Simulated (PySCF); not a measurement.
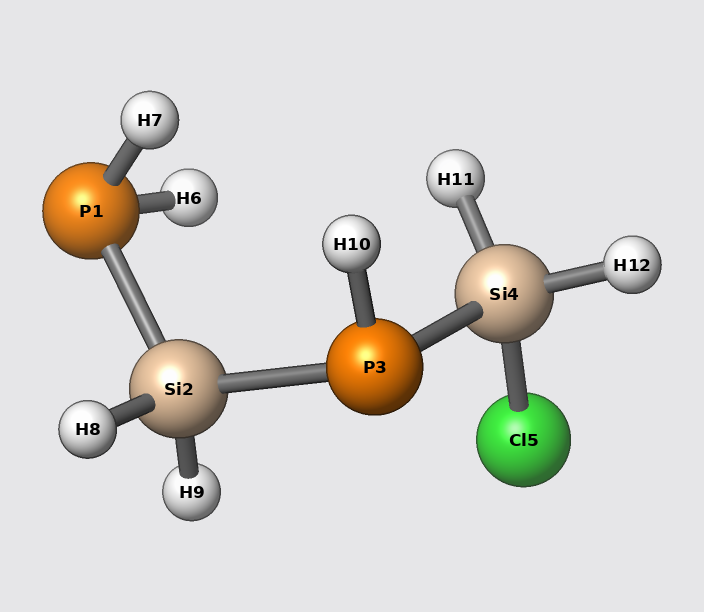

Computed geometry: GFN2-xTB optimisation. No frequency run is at hand to confirm it as a minimum. Method: B3LYP/pcJ-1 indirect spin-spin coupling, non-relativistic, gas phase (PySCF 2.14.0). Isotopes: 1H, 31P, 29Si.

Give the spin–spin coupling constants of these pairs, with the number of bonds between them: Si2/H8, Si2/H9, P3/Si4, P3/H10, P1/H9, P1/P3, Si2/H10, Si2/H6, Si2/Si4, Si2/H7, P3/H9, Si4/H10, Si4/H9.

```tsv
pair	bonds apart	J (Hz)
Si2, H8	1	−230.2
Si2, H9	1	−227.2
P3, Si4	1	70.6
P3, H10	1	198.6
P1, H9	2	21.4
P1, P3	2	31.9
Si2, H10	2	4.1
Si2, H6	2	5.8
Si2, Si4	2	−5.2
Si2, H7	2	6.0
P3, H9	2	27.8
Si4, H10	2	1.1
Si4, H9	3	−1.2
```

The geometry is semi-empirical. Around P, Si such bond lengths and angles can be off by a tenth of an ångström or more and by several degrees, and values that hang on the shape move with them.

Time and hardware: the B3LYP/pcJ-1 indirect spin-spin coupling run behind this (12 atoms in its input) took 1.9 min of wall time on one thread of Arm Neoverse N1, with a peak memory of 0.92 GiB. The host was shared, so the time is rough.
